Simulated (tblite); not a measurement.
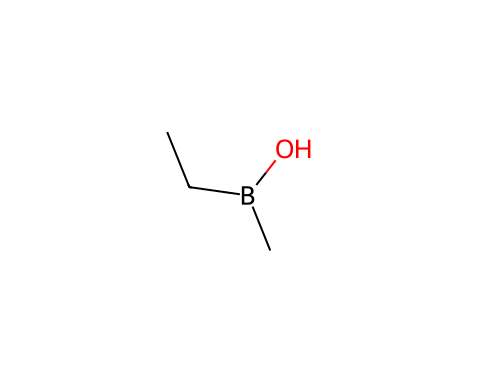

The picture comes from a calculation with tblite.

Skeletal drawing of a molecule.

> Give its SMILES.

CCB(C)O

> What is the molecular formula?

C3H9BO.

> An optimisation with GFN2-xTB gave a structure of which point group?

C1. Other conformers may differ.

Time and hardware: the GFN2-xTB harmonic vibrations run behind this (14 atoms in its input) took 0.19 s of wall time on one thread of Arm Neoverse V2, with a peak memory of 0.18 GiB. The host was shared with other jobs.
